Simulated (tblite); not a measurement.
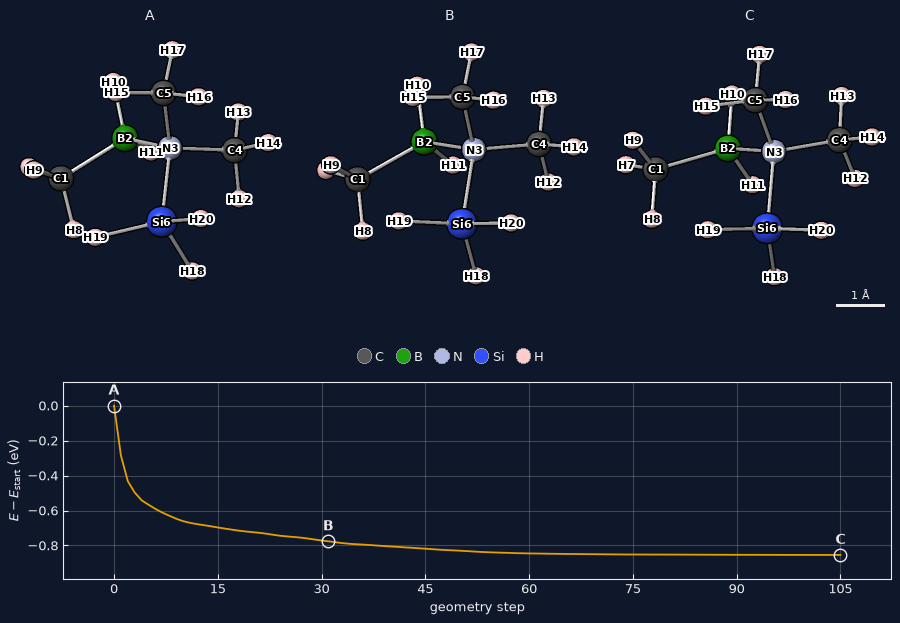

Frames of a relaxation of C3H14BNSi, marked on the history of the run. Style: ball-and-stick. Shown at a tilt.

Theory: tblite 0.8.0, GFN2-xTB geometry optimisation, gas phase. 

### What happens along the run?

H8 moves most after the best rigid fit: 0.73 Å. Largest moves by element: H 0.73 Å, B 0.33 Å, C 0.27 Å, Si 0.19 Å, N 0.11 Å. Some distances before and after: B2–N3 1.490 → 1.680 Å, C1–B2 1.582 → 1.620 Å, Si6–H18 1.479 → 1.453 Å, C1–H8 1.118 → 1.092 Å. Bond angles that change, for instance: H10–B2–H11 104.9° → 112.2°, C4–N3–Si6 104.4° → 110.4°, C1–B2–N3 116.1° → 110.1°. Among other motions, groups turn about B2–N3 by about 30°, N3–Si6 by about 30°. The energy falls by 0.854 eV in 105 geometry steps. From step 0 to 31: H atoms move most (0.46 Å), energy −0.776 eV. From step 31 to 105: H9 moves most (0.51 Å), energy −0.078 eV.

The GFN2-xTB geometry optimisation behind this (20 atoms in its input) took 1.2 s of wall time on one thread of Arm Neoverse N1, with a peak memory of 0.18 GiB. The host was shared with other jobs, which can slow a run.
